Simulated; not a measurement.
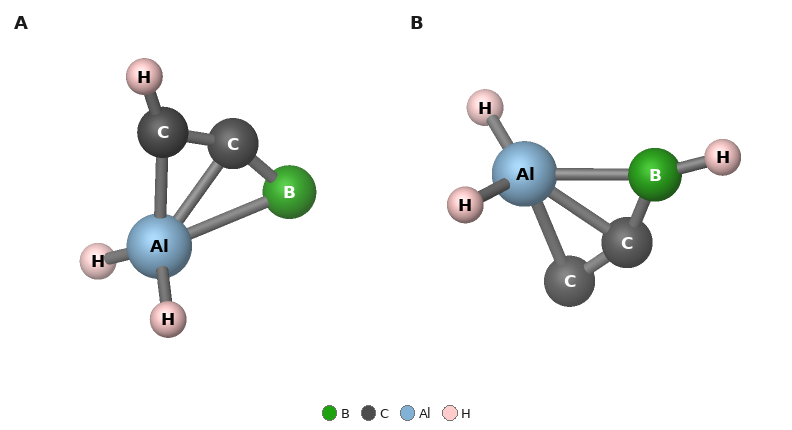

2 stationary structures of one formula. Charge −1, singlet. Geometries: PBE0-D4/def2-TZVPD. Electronic energies: PBE0-D4/def2-TZVPPD, without zero-point energy. No frequency run is at hand to confirm each as a minimum. Each is one conformer, not always the lowest.

### Rank them by energy, lowest first.

B is lowest (Cs); A lies 0.806 eV above it (Cs).

Give E(B) − E(A) in eV at these levels too: RHF-CCSD(T) (frozen core)/def2-TZVPPD; PBE0-D4/def2-TZVPD; ωB97M-V/def2-TZVPPD; B3LYP-D4/def2-TZVPPD; PBE0-D4/def2-TZVPPD; PBE-D4/def2-TZVPPD; r2SCAN-D4/def2-TZVPPD.

```
                                level  E(B) − E(A) (eV)
RHF-CCSD(T) (frozen core)/def2-TZVPPD            −0.788
                   PBE0-D4/def2-TZVPD            −0.810
                  ωB97M-V/def2-TZVPPD            −0.826
                 B3LYP-D4/def2-TZVPPD            −0.830
                  PBE0-D4/def2-TZVPPD            −0.806
                   PBE-D4/def2-TZVPPD            −0.787
                r2SCAN-D4/def2-TZVPPD            −0.845
```

Cost: 14 timed runs behind this (inputs of 7 atoms) took 2.8 to 54 s of wall time each (median 6 s), on 2 threads of Arm Neoverse V2. Of these: PBE-D4/def2-TZVPPD (2 runs), 2.8 to 3.3 s each; CCSD(T)/def2-TZVPPD (2 runs), 54 s each. The times give a sense of scale, and aren't a controlled comparison. The hosts were shared, and the program was a development build.
